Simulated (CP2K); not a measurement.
# Isobutene: bond lengths and angles

Isobutene (C₄H₈), its geometry optimised with PBE in CP2K. Hydrogen atoms carry no label.

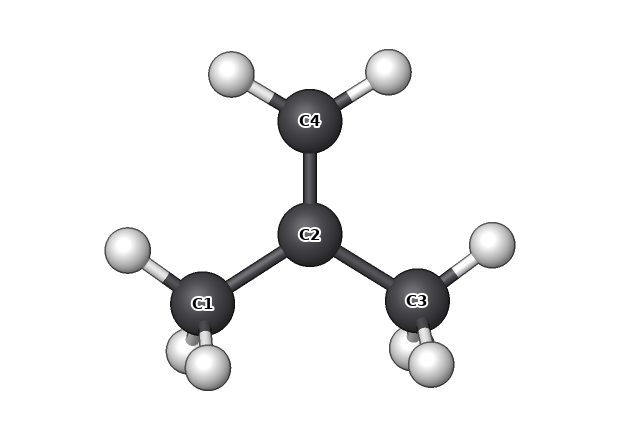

All atoms other than hydrogen lie in one plane, to within 0.01 Å. Among the bonds without hydrogen the shortest is a C–C bond with 1.341 Å, the longest a C–C bond with 1.505 Å. As a rule a carbon–carbon single bond measures about 1.54 Å, a double bond 1.34 Å and a triple bond 1.20 Å, so the lengths tell the bonds apart.

| bond | length (Å) |
| --- | --- |
| C1–C2 | 1.505 |
| C2–C3 | 1.505 |
| C2–C4 | 1.341 |

| angle | degrees |
| --- | --- |
| C1–C2–C3 | 115.6 |
| C1–C2–C4 | 122.2 |
| C3–C2–C4 | 122.2 |

Cost of the run (CP2K, relaxation, PBE, C4H8, 12 atoms, basis TZV2P-MOLOPT): 46 s of wall time on 2 threads of Arm Neoverse V1, shared host.
